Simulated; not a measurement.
**Molecular dynamics of C2H9BOSi2 (part 1 of 2)**

C2H9BOSi2, computed with RKS PBE-D4/STO-3G.

It belongs to a series of runs on one base structure; here: dynamics from the start. Figures and captions count atoms from 1; the log counts them from 0 in places.

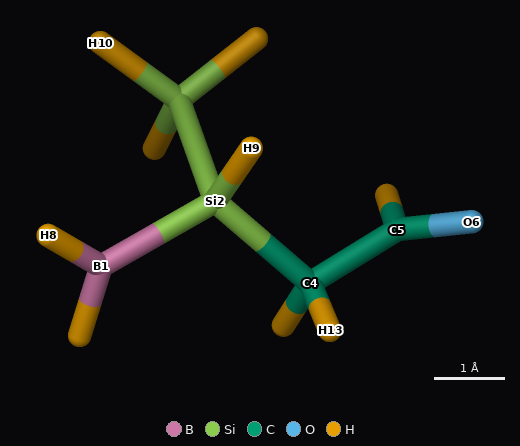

**Figure 1.** The input geometry (stick view, seen at a tilt; atoms are numbered from 1 in the order of the input).

**Input file**
```yaml
crystal:
  periodic: [false, false, false]
  atoms:
    - { symbol: B, position_ang: [-1.897678, -1.141222, 1.020181] }
    - { symbol: Si, position_ang: [-0.64635, -0.352418, -0.243052] }
    - { symbol: Si, position_ang: [1.274613, -1.549067, -0.077528] }
    - { symbol: C, position_ang: [-0.297451, 1.487198, 0.129675] }
    - { symbol: C, position_ang: [0.80405, 2.064828, -0.800072] }
    - { symbol: O, position_ang: [0.602088, 2.826542, -1.784343] }
    - { symbol: H, position_ang: [-1.970416, -0.766792, 2.137016] }
    - { symbol: H, position_ang: [-2.570956, -2.062482, 0.718145] }
    - { symbol: H, position_ang: [-1.114292, -0.44797, -1.621479] }
    - { symbol: H, position_ang: [1.007501, -2.97105, -0.231335] }
    - { symbol: H, position_ang: [1.903466, -1.348112, 1.219242] }
    - { symbol: H, position_ang: [2.225627, -1.15548, -1.107059] }
    - { symbol: H, position_ang: [-1.226864, 2.073775, 0.003963] }
    - { symbol: H, position_ang: [0.037302, 1.584229, 1.18112] }
    - { symbol: H, position_ang: [1.847361, 1.707322, -0.515174] }
basis:
  gaussian: { orbitals: STO-3G }
hamiltonian:
  xc: pbe
  dispersion: d4
md:
  timestep: 0.5
  n_steps: 91
  ensemble: nvt_nose_hoover
  temperature: 50.0
  initial_velocities: maxwell_boltzmann
  seed: 727338
```

Command:
```bash
dft run input.yaml --threads 1 --pin off --max-ram 2048MiB --backend cpu --events-out ev --progress --plain --runs-dir out
```

**Output**
```
Engine: dft, x86_64-unknown-linux-gnu
Functional definition: PBE
  parameter kappa = 0.804
  parameter beta = 0.06672455060314922
  exchange = pbe_x(kappa = kappa, mu = beta*pi^2/3)
  correlation = pbe_c(beta = beta)
660 factors; integrals over basis functions are off by at most 1.1e-5 eV
mean field evaluation 1: about -20435.2492 eV, gradient 3.1e1 eV
mean field evaluation 2: about -20355.2617 eV, gradient 1.2e2 eV
mean field evaluation 4: about -20437.8642 eV, gradient 8.3e0 eV
mean field evaluation 8: about -20438.1617 eV, gradient 8.3e-2 eV
mean field evaluation 16: about -20438.0183 eV, gradient 4.4e-5 eV
mean field -20438.01830958 eV, -751.0833194906 hartree, gradient 4.4e-5 eV, S^2 0.000000; 0 other end points of the search recorded, 0 dependent functions left out
the calculation of the forces begins
reference -20438.01833517 eV, -751.0833204309 hartree; 31, 31 occupied and 16, 16 virtual orbitals, 660 factors
md step     0: t =     0.00 fs  T =    50.0 K  F+E_penalty+E_count = -20438.38353291 eV  E_kin = 0.084019 eV  conserved = -20438.29951391 eV  (25 SCF iters)
these checks for a lower state are left out or cut short: starts, cluster_reference, orbital_swaps, neighbouring_geometries, increment
660 factors; integrals over basis functions are off by at most 1.1e-5 eV
mean field -20438.01626316 eV, -751.0832442861 hartree, gradient 1.3e-5 eV, S^2 0.000000; 0 other end points of the search recorded, 0 dependent functions left out
the calculation of the forces begins
reference -20438.01628875 eV, -751.0832452264 hartree; 31, 31 occupied and 16, 16 virtual orbitals, 660 factors
md step     1: t =     0.50 fs  T =    48.8 K  F+E_penalty+E_count = -20438.38151018 eV  E_kin = 0.082027 eV  conserved = -20438.29948292 eV  (22 SCF iters)
[... from here on the SCF iterations and repeated set-up lines of each step are left out, up to the last step ...]
md step     2: t =     1.00 fs  T =    45.6 K  F+E_penalty+E_count = -20438.37601686 eV  E_kin = 0.076622 eV  conserved = -20438.29939545 eV  (21 SCF iters)
md step     3: t =     1.50 fs  T =    41.1 K  F+E_penalty+E_count = -20438.36842115 eV  E_kin = 0.069141 eV  conserved = -20438.29928039 eV  (21 SCF iters)
md step     4: t =     2.00 fs  T =    36.5 K  F+E_penalty+E_count = -20438.36052416 eV  E_kin = 0.061350 eV  conserved = -20438.29917557 eV  (21 SCF iters)
md step     5: t =     2.50 fs  T =    32.6 K  F+E_penalty+E_count = -20438.35396915 eV  E_kin = 0.054858 eV  conserved = -20438.29911476 eV  (21 SCF iters)
md step     6: t =     3.00 fs  T =    30.1 K  F+E_penalty+E_count = -20438.34971114 eV  E_kin = 0.050602 eV  conserved = -20438.29911520 eV  (21 SCF iters)
md step     7: t =     3.50 fs  T =    28.9 K  F+E_penalty+E_count = -20438.34775192 eV  E_kin = 0.048591 eV  conserved = -20438.29917019 eV  (21 SCF iters)
md step     8: t =     4.00 fs  T =    28.6 K  F+E_penalty+E_count = -20438.34724182 eV  E_kin = 0.048002 eV  conserved = -20438.29925286 eV  (21 SCF iters)
md step     9: t =     4.50 fs  T =    28.3 K  F+E_penalty+E_count = -20438.34689073 eV  E_kin = 0.047580 eV  conserved = -20438.29932900 eV  (21 SCF iters)
md step    10: t =     5.00 fs  T =    27.5 K  F+E_penalty+E_count = -20438.34550523 eV  E_kin = 0.046160 eV  conserved = -20438.29936930 eV  (21 SCF iters)
md step    11: t =     5.50 fs  T =    25.7 K  F+E_penalty+E_count = -20438.34244522 eV  E_kin = 0.043116 eV  conserved = -20438.29935971 eV  (21 SCF iters)
md step    12: t =     6.00 fs  T =    23.0 K  F+E_penalty+E_count = -20438.33784482 eV  E_kin = 0.038578 eV  conserved = -20438.29930530 eV  (20 SCF iters)
md step    13: t =     6.50 fs  T =    19.9 K  F+E_penalty+E_count = -20438.33254567 eV  E_kin = 0.033366 eV  conserved = -20438.29922508 eV  (21 SCF iters)
md step    14: t =     7.00 fs  T =    17.1 K  F+E_penalty+E_count = -20438.32779859 eV  E_kin = 0.028706 eV  conserved = -20438.29914560 eV  (20 SCF iters)
md step    15: t =     7.50 fs  T =    15.4 K  F+E_penalty+E_count = -20438.32484546 eV  E_kin = 0.025813 eV  conserved = -20438.29909254 eV  (20 SCF iters)
md step    16: t =     8.00 fs  T =    15.2 K  F+E_penalty+E_count = -20438.32451799 eV  E_kin = 0.025503 eV  conserved = -20438.29908230 eV  (20 SCF iters)
md step    17: t =     8.50 fs  T =    16.6 K  F+E_penalty+E_count = -20438.32697630 eV  E_kin = 0.027935 eV  conserved = -20438.29911820 eV  (22 SCF iters)
md step    18: t =     9.00 fs  T =    19.4 K  F+E_penalty+E_count = -20438.33165750 eV  E_kin = 0.032556 eV  conserved = -20438.29918942 eV  (21 SCF iters)
md step    19: t =     9.50 fs  T =    22.8 K  F+E_penalty+E_count = -20438.33744454 eV  E_kin = 0.038272 eV  conserved = -20438.29927467 eV  (21 SCF iters)
md step    20: t =    10.00 fs  T =    26.0 K  F+E_penalty+E_count = -20438.34299909 eV  E_kin = 0.043769 eV  conserved = -20438.29934947 eV  (20 SCF iters)
md step    21: t =    10.50 fs  T =    28.5 K  F+E_penalty+E_count = -20438.34715147 eV  E_kin = 0.047899 eV  conserved = -20438.29939260 eV  (20 SCF iters)
md step    22: t =    11.00 fs  T =    29.8 K  F+E_penalty+E_count = -20438.34923105 eV  E_kin = 0.050001 eV  conserved = -20438.29939338 eV  (20 SCF iters)
md step    23: t =    11.50 fs  T =    29.8 K  F+E_penalty+E_count = -20438.34923232 eV  E_kin = 0.050065 eV  conserved = -20438.29935534 eV  (26 SCF iters)
md step    24: t =    12.00 fs  T =    29.0 K  F+E_penalty+E_count = -20438.34776344 eV  E_kin = 0.048684 eV  conserved = -20438.29929291 eV  (22 SCF iters)
md step    25: t =    12.50 fs  T =    27.9 K  F+E_penalty+E_count = -20438.34580266 eV  E_kin = 0.046812 eV  conserved = -20438.29923004 eV  (21 SCF iters)
md step    26: t =    13.00 fs  T =    27.0 K  F+E_penalty+E_count = -20438.34433387 eV  E_kin = 0.045410 eV  conserved = -20438.29918927 eV  (21 SCF iters)
md step    27: t =    13.50 fs  T =    26.8 K  F+E_penalty+E_count = -20438.34399693 eV  E_kin = 0.045105 eV  conserved = -20438.29918373 eV  (20 SCF iters)
md step    28: t =    14.00 fs  T =    27.4 K  F+E_penalty+E_count = -20438.34487816 eV  E_kin = 0.045983 eV  conserved = -20438.29921390 eV  (21 SCF iters)
md step    29: t =    14.50 fs  T =    28.3 K  F+E_penalty+E_count = -20438.34651145 eV  E_kin = 0.047595 eV  conserved = -20438.29926518 eV  (21 SCF iters)
md step    30: t =    15.00 fs  T =    29.3 K  F+E_penalty+E_count = -20438.34809361 eV  E_kin = 0.049157 eV  conserved = -20438.29931645 eV  (21 SCF iters)
md step    31: t =    15.50 fs  T =    29.7 K  F+E_penalty+E_count = -20438.34881385 eV  E_kin = 0.049879 eV  conserved = -20438.29934826 eV  (21 SCF iters)
md step    32: t =    16.00 fs  T =    29.3 K  F+E_penalty+E_count = -20438.34816459 eV  E_kin = 0.049263 eV  conserved = -20438.29934887 eV  (21 SCF iters)
md step    33: t =    16.50 fs  T =    28.1 K  F+E_penalty+E_count = -20438.34611942 eV  E_kin = 0.047282 eV  conserved = -20438.29931959 eV  (20 SCF iters)
md step    34: t =    17.00 fs  T =    26.4 K  F+E_penalty+E_count = -20438.34311877 eV  E_kin = 0.044363 eV  conserved = -20438.29927194 eV  (20 SCF iters)
md step    35: t =    17.50 fs  T =    24.5 K  F+E_penalty+E_count = -20438.33989384 eV  E_kin = 0.041220 eV  conserved = -20438.29922249 eV  (20 SCF iters)
md step    36: t =    18.00 fs  T =    23.0 K  F+E_penalty+E_count = -20438.33721035 eV  E_kin = 0.038604 eV  conserved = -20438.29918644 eV  (21 SCF iters)
md step    37: t =    18.50 fs  T =    22.1 K  F+E_penalty+E_count = -20438.33563053 eV  E_kin = 0.037068 eV  conserved = -20438.29917286 eV  (21 SCF iters)
md step    38: t =    19.00 fs  T =    21.9 K  F+E_penalty+E_count = -20438.33536939 eV  E_kin = 0.036829 eV  conserved = -20438.29918264 eV  (21 SCF iters)
md step    39: t =    19.50 fs  T =    22.5 K  F+E_penalty+E_count = -20438.33627721 eV  E_kin = 0.037742 eV  conserved = -20438.29920982 eV  (20 SCF iters)
md step    40: t =    20.00 fs  T =    23.4 K  F+E_penalty+E_count = -20438.33793142 eV  E_kin = 0.039396 eV  conserved = -20438.29924421 eV  (20 SCF iters)
md step    41: t =    20.50 fs  T =    24.6 K  F+E_penalty+E_count = -20438.33979091 eV  E_kin = 0.041261 eV  conserved = -20438.29927643 eV  (21 SCF iters)
md step    42: t =    21.00 fs  T =    25.5 K  F+E_penalty+E_count = -20438.34134856 eV  E_kin = 0.042836 eV  conserved = -20438.29929946 eV  (21 SCF iters)
md step    43: t =    21.50 fs  T =    26.0 K  F+E_penalty+E_count = -20438.34224252 eV  E_kin = 0.043762 eV  conserved = -20438.29931005 eV  (20 SCF iters)
md step    44: t =    22.00 fs  T =    26.1 K  F+E_penalty+E_count = -20438.34231050 eV  E_kin = 0.043876 eV  conserved = -20438.29930746 eV  (20 SCF iters)
md step    45: t =    22.50 fs  T =    25.7 K  F+E_penalty+E_count = -20438.34160131 eV  E_kin = 0.043226 eV  conserved = -20438.29929278 eV  (21 SCF iters)
md step    46: t =    23.00 fs  T =    25.0 K  F+E_penalty+E_count = -20438.34035816 eV  E_kin = 0.042053 eV  conserved = -20438.29926836 eV  (20 SCF iters)
md step    47: t =    23.50 fs  T =    24.2 K  F+E_penalty+E_count = -20438.33897529 eV  E_kin = 0.040743 eV  conserved = -20438.29923941 eV  (21 SCF iters)
md step    48: t =    24.00 fs  T =    23.7 K  F+E_penalty+E_count = -20438.33791131 eV  E_kin = 0.039749 eV  conserved = -20438.29921459 eV  (20 SCF iters)
md step    49: t =    24.50 fs  T =    23.5 K  F+E_penalty+E_count = -20438.33755474 eV  E_kin = 0.039449 eV  conserved = -20438.29920248 eV  (26 SCF iters)
md step    50: t =    25.00 fs  T =    23.8 K  F+E_penalty+E_count = -20438.33808157 eV  E_kin = 0.040014 eV  conserved = -20438.29921050 eV  (20 SCF iters)
md step    51: t =    25.50 fs  T =    24.6 K  F+E_penalty+E_count = -20438.33935788 eV  E_kin = 0.041312 eV  conserved = -20438.29923746 eV  (20 SCF iters)
md step    52: t =    26.00 fs  T =    25.5 K  F+E_penalty+E_count = -20438.34095629 eV  E_kin = 0.042924 eV  conserved = -20438.29927488 eV  (20 SCF iters)
md step    53: t =    26.50 fs  T =    26.3 K  F+E_penalty+E_count = -20438.34228644 eV  E_kin = 0.044274 eV  conserved = -20438.29930986 eV  (20 SCF iters)
md step    54: t =    27.00 fs  T =    26.7 K  F+E_penalty+E_count = -20438.34279272 eV  E_kin = 0.044816 eV  conserved = -20438.29933069 eV  (21 SCF iters)
md step    55: t =    27.50 fs  T =    26.3 K  F+E_penalty+E_count = -20438.34213928 eV  E_kin = 0.044220 eV  conserved = -20438.29933026 eV  (21 SCF iters)
md step    56: t =    28.00 fs  T =    25.3 K  F+E_penalty+E_count = -20438.34031970 eV  E_kin = 0.042479 eV  conserved = -20438.29930874 eV  (21 SCF iters)
md step    57: t =    28.50 fs  T =    23.8 K  F+E_penalty+E_count = -20438.33766069 eV  E_kin = 0.039912 eV  conserved = -20438.29927192 eV  (20 SCF iters)
md step    58: t =    29.00 fs  T =    22.1 K  F+E_penalty+E_count = -20438.33473407 eV  E_kin = 0.037081 eV  conserved = -20438.29922924 eV  (20 SCF iters)
md step    59: t =    29.50 fs  T =    20.6 K  F+E_penalty+E_count = -20438.33220922 eV  E_kin = 0.034645 eV  conserved = -20438.29919083 eV  (20 SCF iters)
md step    60: t =    30.00 fs  T =    19.8 K  F+E_penalty+E_count = -20438.33068875 eV  E_kin = 0.033198 eV  conserved = -20438.29916658 eV  (20 SCF iters)
md step    61: t =    30.50 fs  T =    19.7 K  F+E_penalty+E_count = -20438.33055698 eV  E_kin = 0.033118 eV  conserved = -20438.29916282 eV  (20 SCF iters)
md step    62: t =    31.00 fs  T =    20.5 K  F+E_penalty+E_count = -20438.33187363 eV  E_kin = 0.034466 eV  conserved = -20438.29918244 eV  (20 SCF iters)
md step    63: t =    31.50 fs  T =    22.0 K  F+E_penalty+E_count = -20438.33432878 eV  E_kin = 0.036935 eV  conserved = -20438.29922281 eV  (21 SCF iters)
md step    64: t =    32.00 fs  T =    23.7 K  F+E_penalty+E_count = -20438.33728319 eV  E_kin = 0.039896 eV  conserved = -20438.29927557 eV  (19 SCF iters)
md step    65: t =    32.50 fs  T =    25.3 K  F+E_penalty+E_count = -20438.33990617 eV  E_kin = 0.042534 eV  conserved = -20438.29932650 eV  (20 SCF iters)
md step    66: t =    33.00 fs  T =    26.2 K  F+E_penalty+E_count = -20438.34140344 eV  E_kin = 0.044069 eV  conserved = -20438.29935817 eV  (21 SCF iters)
md step    67: t =    33.50 fs  T =    26.2 K  F+E_penalty+E_count = -20438.34128566 eV  E_kin = 0.044025 eV  conserved = -20438.29935683 eV  (21 SCF iters)
md step    68: t =    34.00 fs  T =    25.3 K  F+E_penalty+E_count = -20438.33958114 eV  E_kin = 0.042431 eV  conserved = -20438.29931852 eV  (20 SCF iters)
md step    69: t =    34.50 fs  T =    23.7 K  F+E_penalty+E_count = -20438.33689244 eV  E_kin = 0.039877 eV  conserved = -20438.29925335 eV  (20 SCF iters)
md step    70: t =    35.00 fs  T =    22.2 K  F+E_penalty+E_count = -20438.33423636 eV  E_kin = 0.037356 eV  conserved = -20438.29918389 eV  (21 SCF iters)
md step    71: t =    35.50 fs  T =    21.4 K  F+E_penalty+E_count = -20438.33269615 eV  E_kin = 0.035927 eV  conserved = -20438.29913669 eV  (20 SCF iters)
md step    72: t =    36.00 fs  T =    21.6 K  F+E_penalty+E_count = -20438.33300882 eV  E_kin = 0.036310 eV  conserved = -20438.29913085 eV  (21 SCF iters)
md step    73: t =    36.50 fs  T =    23.0 K  F+E_penalty+E_count = -20438.33525777 eV  E_kin = 0.038586 eV  conserved = -20438.29917215 eV  (21 SCF iters)
md step    74: t =    37.00 fs  T =    25.1 K  F+E_penalty+E_count = -20438.33879435 eV  E_kin = 0.042122 eV  conserved = -20438.29924710 eV  (20 SCF iters)
md step    75: t =    37.50 fs  T =    27.2 K  F+E_penalty+E_count = -20438.34243797 eV  E_kin = 0.045763 eV  conserved = -20438.29933094 eV  (27 SCF iters)
md step    76: t =    38.00 fs  T =    28.7 K  F+E_penalty+E_count = -20438.34486656 eV  E_kin = 0.048218 eV  conserved = -20438.29939411 eV  (22 SCF iters)
md step    77: t =    38.50 fs  T =    28.9 K  F+E_penalty+E_count = -20438.34506493 eV  E_kin = 0.048485 eV  conserved = -20438.29941748 eV  (21 SCF iters)
md step    78: t =    39.00 fs  T =    27.5 K  F+E_penalty+E_count = -20438.34265520 eV  E_kin = 0.046193 eV  conserved = -20438.29939148 eV  (21 SCF iters)
md step    79: t =    39.50 fs  T =    24.8 K  F+E_penalty+E_count = -20438.33802979 eV  E_kin = 0.041721 eV  conserved = -20438.29932416 eV  (21 SCF iters)
md step    80: t =    40.00 fs  T =    21.5 K  F+E_penalty+E_count = -20438.33223332 eV  E_kin = 0.036091 eV  conserved = -20438.29923574 eV  (20 SCF iters)
md step    81: t =    40.50 fs  T =    18.2 K  F+E_penalty+E_count = -20438.32664746 eV  E_kin = 0.030655 eV  conserved = -20438.29915276 eV  (20 SCF iters)
md step    82: t =    41.00 fs  T =    15.9 K  F+E_penalty+E_count = -20438.32257336 eV  E_kin = 0.026693 eV  conserved = -20438.29910019 eV  (20 SCF iters)
md step    83: t =    41.50 fs  T =    14.9 K  F+E_penalty+E_count = -20438.32083765 eV  E_kin = 0.025017 eV  conserved = -20438.29909378 eV  (19 SCF iters)
md step    84: t =    42.00 fs  T =    15.3 K  F+E_penalty+E_count = -20438.32154303 eV  E_kin = 0.025736 eV  conserved = -20438.29913494 eV  (20 SCF iters)
md step    85: t =    42.50 fs  T =    16.8 K  F+E_penalty+E_count = -20438.32404465 eV  E_kin = 0.028221 eV  conserved = -20438.29920986 eV  (21 SCF iters)
md step    86: t =    43.00 fs  T =    18.6 K  F+E_penalty+E_count = -20438.32716664 eV  E_kin = 0.031325 eV  conserved = -20438.29929348 eV  (20 SCF iters)
md step    87: t =    43.50 fs  T =    20.1 K  F+E_penalty+E_count = -20438.32959595 eV  E_kin = 0.033763 eV  conserved = -20438.29935729 eV  (20 SCF iters)
md step    88: t =    44.00 fs  T =    20.6 K  F+E_penalty+E_count = -20438.33033054 eV  E_kin = 0.034554 eV  conserved = -20438.29937852 eV  (20 SCF iters)
md step    89: t =    44.50 fs  T =    19.9 K  F+E_penalty+E_count = -20438.32903639 eV  E_kin = 0.033368 eV  conserved = -20438.29934818 eV  (20 SCF iters)
md step    90: t =    45.00 fs  T =    18.3 K  F+E_penalty+E_count = -20438.32618975 eV  E_kin = 0.030670 eV  conserved = -20438.29927436 eV  (20 SCF iters)
these checks for a lower state are left out or cut short: starts, cluster_reference, orbital_swaps, neighbouring_geometries, increment
660 factors; integrals over basis functions are off by at most 1.3e-5 eV
mean field -20437.95726738 eV, -751.0810762311 hartree, gradient 2.3e-5 eV, S^2 0.000000; 0 other end points of the search recorded, 0 dependent functions left out
the calculation of the forces begins
reference -20437.95729308 eV, -751.0810771756 hartree; 31, 31 occupied and 16, 16 virtual orbitals, 660 factors
660 factors; integrals over basis functions are off by at most 1.3e-5 eV
mean field -20437.95726738 eV, -751.0810762311 hartree, gradient 2.3e-5 eV, S^2 0.000000; 1 other end points of the search recorded, 0 dependent functions left out
the calculation of the forces begins
reference -20437.95729308 eV, -751.0810771756 hartree; 31, 31 occupied and 16, 16 virtual orbitals, 660 factors
md step    91: t =    45.50 fs  T =    16.4 K  F+E_penalty+E_count = -20438.32294591 eV  E_kin = 0.027588 eV  conserved = -20438.29918077 eV  (27 SCF iters)
```

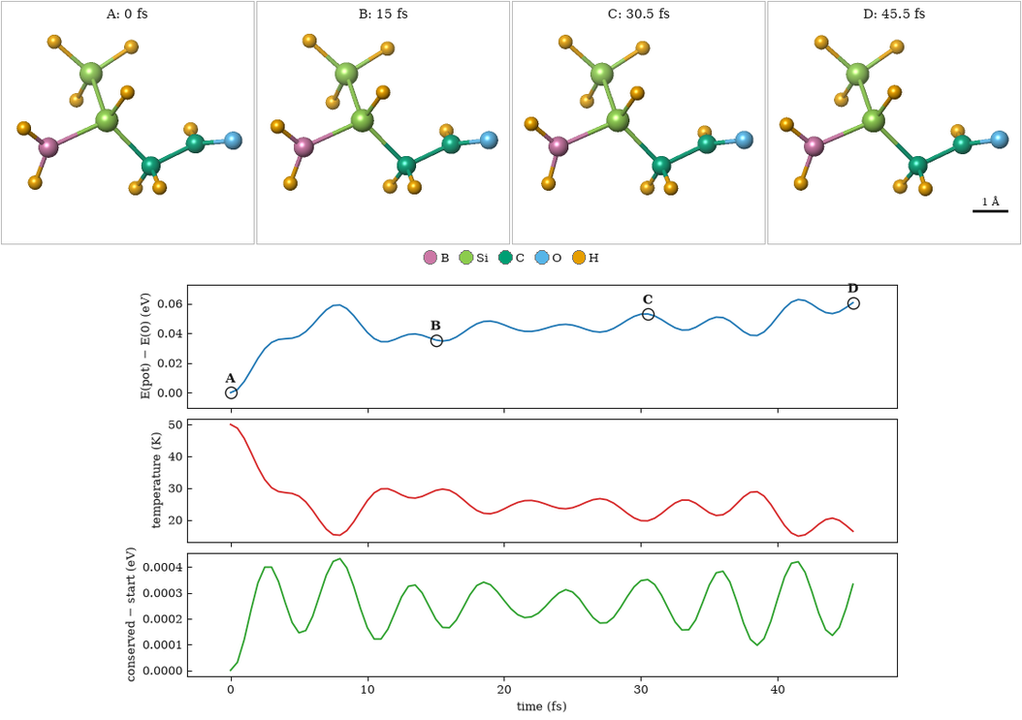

**Figure 2.** Frames of the molecular dynamics (ball-and-stick, seen at a tilt) above the curves, on which the letters mark them. The trajectory kept here has 92 frames over 45.5 fs. The temperature starts at 50 K, ranges from 15 to 50 K and averages 23 K over the second half. The potential energy ends 0.061 eV above its first value. The conserved quantity stays within 0.00043 eV. After an unweighted best fit of the last frame on the first, the root-mean-square displacement is 0.08 Å, and H8 has moved furthest (0.23 Å).

Timing: the PBE-D4/STO-3G dynamics run behind this (15 atoms in its input) took 10 min of wall time on one thread of AMD EPYC (Zen 3), with a peak memory of 0.12 GiB. The host was shared, and the program was a development build.
